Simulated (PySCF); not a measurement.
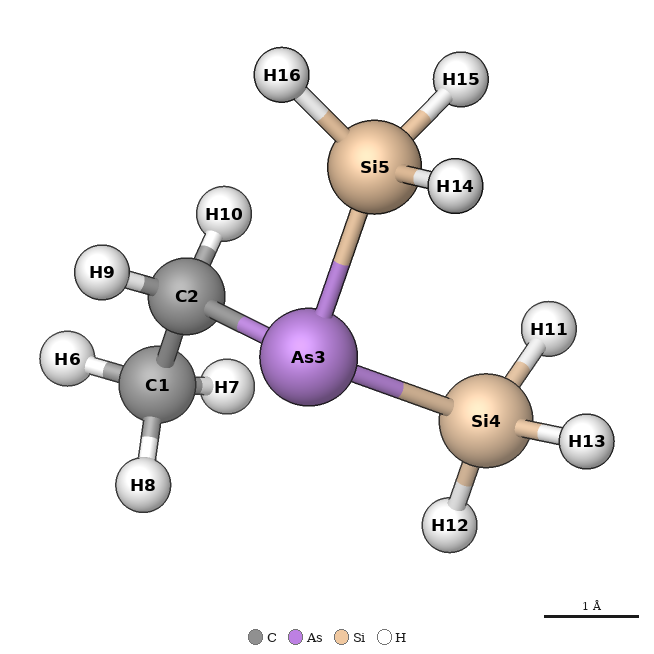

Orthographic view with a scale bar. Geometry: a frame of a GFN2-xTB molecular-dynamics simulation, not a minimum.

Give an XYZ file in the frame of the picture: x to the right, y up, z towards the viewer, origin at the mean of the atomic positions.

```xyz
16
C2H11AsSi2
C   -1.70  -0.79  -1.48
C   -1.39   0.16  -0.34
As  -0.08  -0.49   1.06
Si   1.82  -1.17  -0.17
Si   0.62   1.54   1.88
H   -2.66  -0.51  -2.02
H   -0.95  -0.81  -2.14
H   -1.85  -1.86  -1.09
H   -2.29   0.41   0.15
H   -0.99   1.04  -0.81
H    2.49  -0.19  -1.18
H    1.43  -2.29  -1.04
H    2.89  -1.39   0.76
H    1.49   1.34   3.02
H    1.55   2.48   1.07
H   -0.37   2.53   2.32
```

Timing: the PBE0/pcSseg-1 NMR shielding run behind this (16 atoms in its input) took 71 s of wall time on one thread (processor not recorded).
